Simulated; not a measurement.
## Ir³⁺: atomic calculation

- system: Ir³⁺ (Z = 77, 74 electrons) in the configuration [Xe] 4f14 5d6 (5d: 3.75 up, 2.25 down).
- method: scalar-relativistic Kohn-Sham, LDA (Slater exchange, Perdew-Wang correlation), spin-polarised, spherical densities, point nucleus (the in-house radial solver)

### The input
```
Z 77
configuration [Xe] 4f14 5d3.75 5d2.25
relativity scalar-relativistic
functional lda,pw
spin polarised
nucleus point
c 137.035999084
```

Energies in input and log are in hartree, lengths in bohr.

Hardware: 1 CPU thread, shared host.

### Log
```
1s      1   1.0000       -2796.93598850
2s      1   1.0000        -490.29517262
2p      1   3.0000        -426.22798993
3s      1   1.0000        -115.56042930
3p      1   3.0000         -96.83159113
3d      1   5.0000         -76.19148946
4s      1   1.0000         -25.55183964
4p      1   3.0000         -19.40755726
4d      1   5.0000         -11.86385943
4f      1   7.0000          -3.47306276
5s      1   1.0000          -4.78842205
5p      1   3.0000          -3.18838423
5d      1   3.7500          -1.38347164
1s      2   1.0000       -2796.93594074
2s      2   1.0000        -490.29149056
2p      2   3.0000        -426.22489701
3s      2   1.0000        -115.55859613
3p      2   3.0000         -96.82964887
3d      2   5.0000         -76.18868620
4s      2   1.0000         -25.54800238
4p      2   3.0000         -19.40369471
4d      2   5.0000         -11.85924929
4f      2   7.0000          -3.46607469
5s      2   1.0000          -4.76162940
5p      2   3.0000          -3.15603954
5d      2   2.2500          -1.34762804
Etot -17815.346416284694
Ekin 19806.801510564223
Encl -44134.837420243704
Eh 6847.74574683002
Exc -335.05625343523286
err 7.778705259702292e-09
it 15
```

### Slater integrals of the outer shells (hartree)

```tsv
integral	value
F0(5d,5d)	0.5852
F2(5d,5d)	0.3060
F4(5d,5d)	0.2031
F0(5d,5p)	0.6655
F2(5d,5p)	0.3294
G1(5d,5p)	0.3949
G3(5d,5p)	0.2445
F0(5d,4f)	0.7542
F2(5d,4f)	0.1769
F4(5d,4f)	0.0827
G1(5d,4f)	0.0603
G3(5d,4f)	0.0558
G5(5d,4f)	0.0444
F0(5p,5p)	0.7996
```

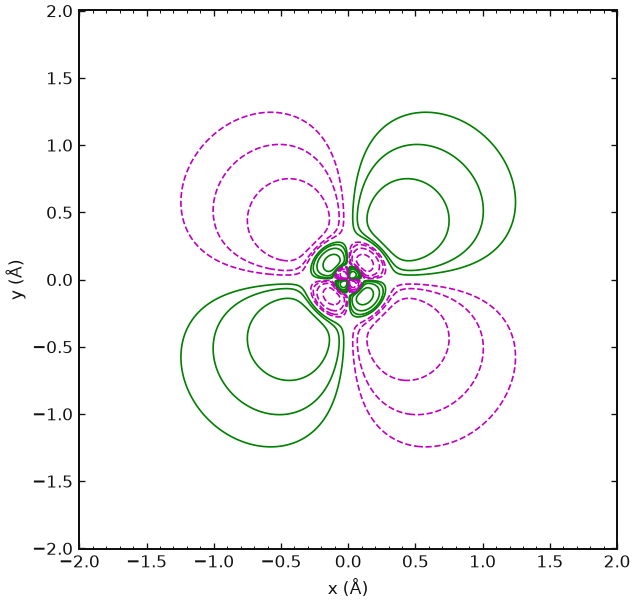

Fig. 1: One occupied orbital of up spin is shown. In the xy plane through the nucleus, contours of ψ are drawn, solid for positive and dashed for negative values, each about twice the one before. (1 bohr = 0.529 Å.) The radial function comes from the spherical calculation and is multiplied by a real spherical harmonic; the overall sign is chosen so that the largest lobe of P(r) is positive; at the scalar-relativistic level it is the large component. It is 5d(xy) of up spin. It has the nodal planes xz and yz and 2 radial nodes, at r = 0.200 and 0.586 bohr. The outermost maximum of P² lies at 1.27 bohr, ⟨r⟩ = 1.54 bohr, 90 % of the charge lies within 2.33 bohr, and the eigenvalue is −37.6 eV, with 3.75 electrons in the shell for this spin.

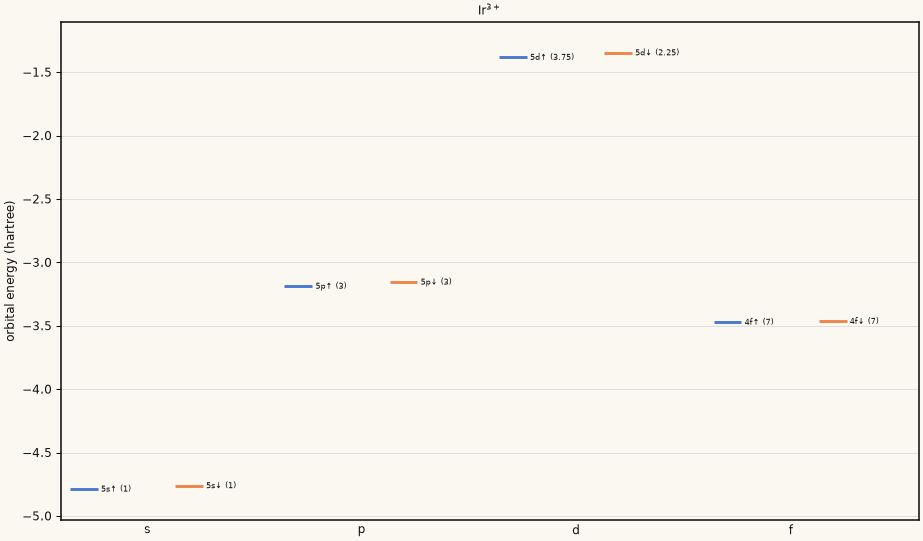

Fig. 2: The outer levels are drawn by angular momentum (occupations in brackets, up spins at the left of each column and down spins at the right). The highest occupied level is 5d down at −1.35 hartree. The highest 4 occupied levels, from the top down, are 5d down (−1.35 hartree), 5d up (−1.38 hartree), 5p down (−3.16 hartree), 5p up (−3.19 hartree). The largest exchange splitting (down less up) among the shells drawn in both spins is that of 5d, 0.0358 hartree.

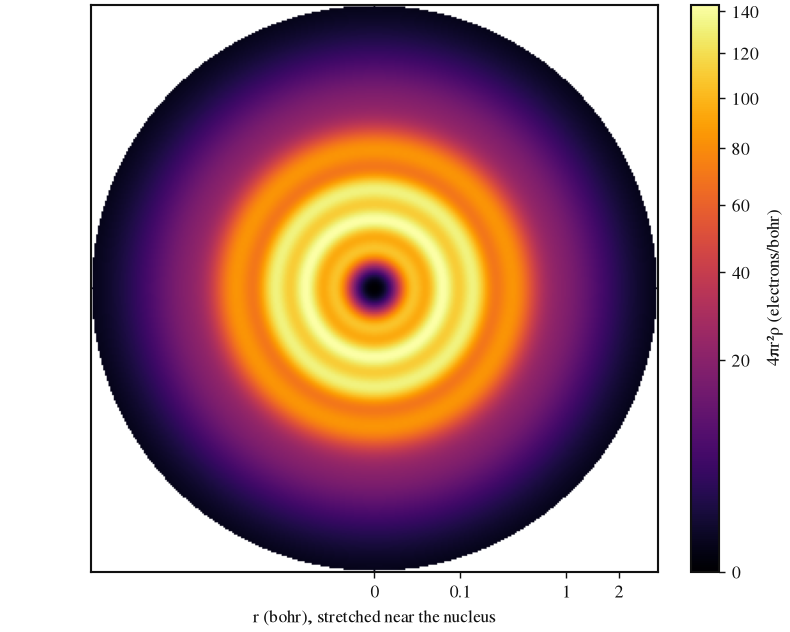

Fig. 3: The radial density 4πr²ρ as a disc about the nucleus, with the radius drawn as r to the power 0.35. There are 4 maxima, at r = 0.0117, 0.0537, 0.150 and 0.391 bohr, parted by minima at 0.0226, 0.0963 and 0.277 bohr, inside which lie 1.9, 11.0 and 29.9 electrons. The configuration has 5 principal shells, so not every shell has a maximum of its own.

### Key numbers

- outcome: converged
- total energy: −17815.3464 hartree
- kinetic energy: 19806.8015 hartree
- electron–nucleus energy: −44134.8374 hartree
- Hartree energy: 6847.7457 hartree
- exchange–correlation energy: −335.056253 hartree
- radius at density 0.001 e/bohr³: 3.37 bohr
- SCF iterations: 15

Timing: the run behind this took 0.3 s of wall time on one thread (processor not recorded).
